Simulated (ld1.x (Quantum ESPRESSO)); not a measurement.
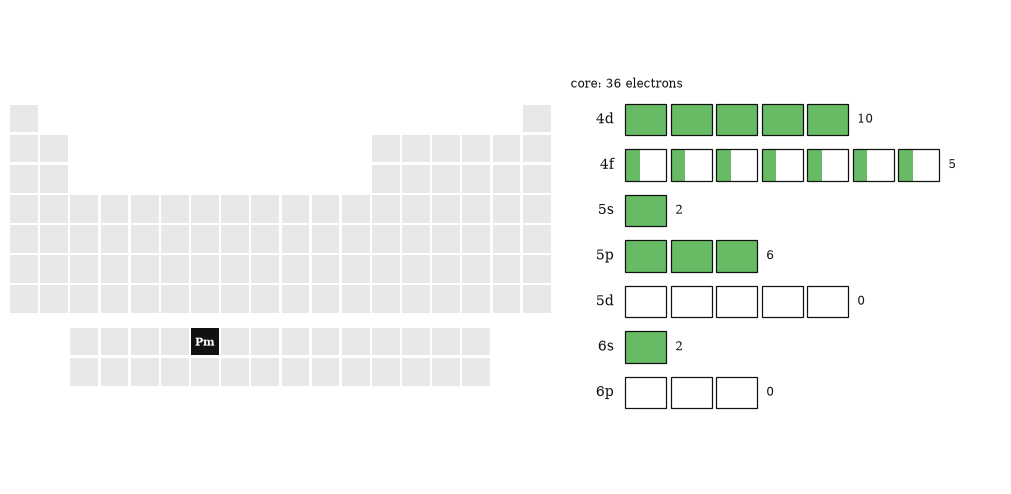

**Figure 1.** Left, the place of promethium in the periodic table; right, the valence shells of the reference configuration: a box for each of the 2l + 1 orbitals, shaded by the share of the shell that is filled, with the electron count at the right. The shells are those of the unaltered input.

**Pseudopotential generation for Pm**

- system: promethium (Pm, Z = 61), core [Kr], reference valence 4d10 4f5 5s2 5p6 5d0 6s2 6p0, valence charge 25. (This line and the method describe the unaltered input from which the odd one was made.)
- method: PAW potential, Wu–Cohen, scalar-relativistic, made with ld1.x (Quantum ESPRESSO) 7.5

### The input
```
 &input
   title='Pm', zed=61., rel=1, dft='WC', iswitch=3,
   config='[Xe] 4f5 5d0 6s2 6p0',
   nld=4, rlderiv=3.65, eminld=-11.0, emaxld=5.0, deld=0.04
 /
 &inputp
   pseudotype=4, lpaw=.true., tm=.true., lloc=-1, rcloc=1.90,
   nlcc=.true., new_core_ps=.true., rcore=0.70,
   which_augfun='PSQ', rmatch_augfun_nc=.true.,
   file_pseudopw='Pm.UPF', file_wfcaegen='ae.wfc', file_wfcncgen='nc.wfc', file_beta='beta', file_chi='chi', file_wfcusgen='us.wfc'
 /
8
5S  1  0   2.00   0.00  1.85  2.30  0.0
6S  2  0   2.00   0.00  1.85  2.30  0.0
5P  2  1   6.00   0.00  2.85  3.35  0.0
6P  3  1   0.00   0.00  2.85  3.35  0.0
4D  3  2  10.00   0.00  1.00  1.15  0.0
5D  4  2   0.00   0.00  1.00  1.15  0.0
4F  4  3   5.00   0.00  1.30  1.70  0.0
4F  4  3   0.00   4.40  1.30  1.70  0.0
 &test
   configts(1)='4d10 4f5 5s2 5p6 5d0 6s2 6p0'
 /
```

Hardware: 1 CPU thread, shared host.

Command:
```bash
ld1.x < Pm.in > Pm.out
```

### Output
```
     Program LD1 v.7.5

 %%%%%%%%%%%%%%%%%%%%%%%%%%%%%%%%%%%%%%%%%%%%%%%%%%%%%%%%%%%%%%%%%%%%%%%%%%%%%%
     Error in routine ld1_readin (1):
     specify correct pseudotype
 %%%%%%%%%%%%%%%%%%%%%%%%%%%%%%%%%%%%%%%%%%%%%%%%%%%%%%%%%%%%%%%%%%%%%%%%%%%%%%

     stopping ...
```

### Outcome

- outcome: refused by the program

### What went wrong

This input holds a deliberate fault: pseudotype changed from 3 to 4. The generator stopped with the message “ld1_readin: specify correct pseudotype”.

Timing: the run behind this lasted 1.4 s of wall time on one thread (processor not recorded).
